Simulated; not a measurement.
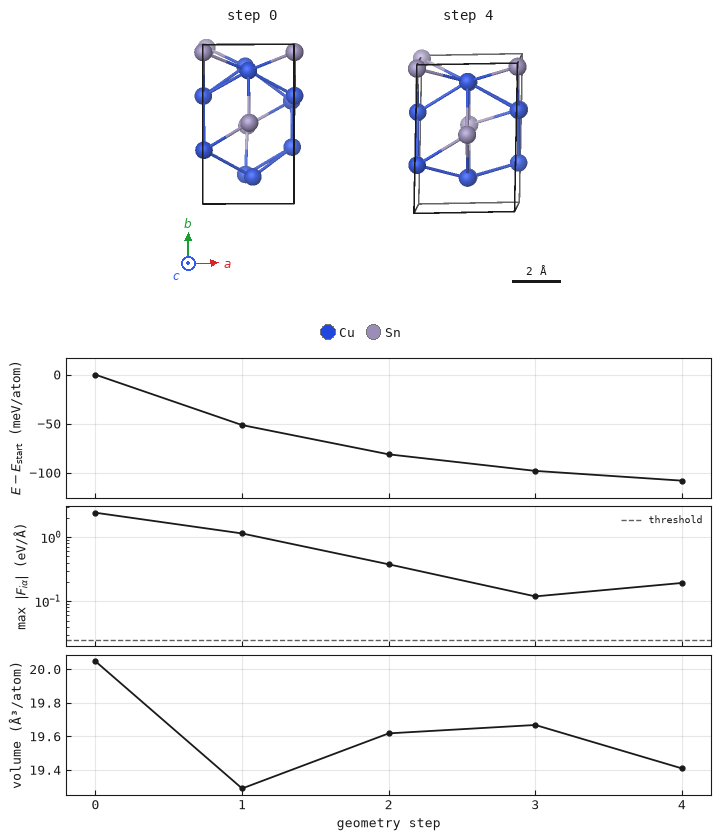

First and last geometry of a relaxation of solid Cu$_{2}$Sn (a generated structure, set up in P1) (coarse preliminary run), with the history of the run. Style: ball-and-stick. Shown: the cell of the calculation, along the c axis.

Level of theory: DFT PBE, scalar-relativistic, plane waves, PAW. (plane-wave cutoff 420 eV; k-point mesh 6 × 4 × 4; occupations gaussian; smearing width 0.2 eV; no spin polarisation; cell and atoms relaxed; force threshold 0.025 eV/Å; at most 60 steps)

Did the run converge, and what did it change?

Answer. The run was cut off at its time limit before the relaxation converged, so the last structure is only a point on the way. Over 4 geometry steps the energy falls by 108 meV per atom. The largest force component goes from 2.4 to 0.19 eV/Å. The pressure goes from 1.21 to 0.11 GPa. The largest move relative to the cell is that of a Cu atom, 0.44 Å along [1 −3 −1]. Largest moves by element: Cu 0.44 Å, Sn 0.33 Å. Cell: a 3.854 → 4.248 Å (+10.2 %), b 6.729 → 6.279 Å (−6.7 %), c 9.277 → 8.787 Å (−5.3 %), α 90.5° → 95.8°, β 89.0° → 91.7°, γ 89.9° → 87.7°. Volume −3.2 %. Near-neighbour distances that change, for instance: Cu–Sn 3.683 → 2.697 Å, Cu–Sn 3.451 → 2.708 Å, Cu–Sn 3.320 → 2.759 Å, Cu–Cu 2.629 → 3.063 Å. New near contacts form: Cu–Sn (3.45 → 2.71 Å), Cu–Sn (3.68 → 2.70 Å). Among the angles between lasting bonds that change: Cu–Cu–Cu 121.5° → 102.7°, Cu–Sn–Cu 90.8° → 108.4°, Cu–Cu–Sn 146.8° → 130.9°. The space group stays P1 (No. 1). The run took 9.6 min on 1 thread of Intel(R) Xeon(R) 6975P-C (Granite Rapids) (shared host), peak memory 1.3 GiB.
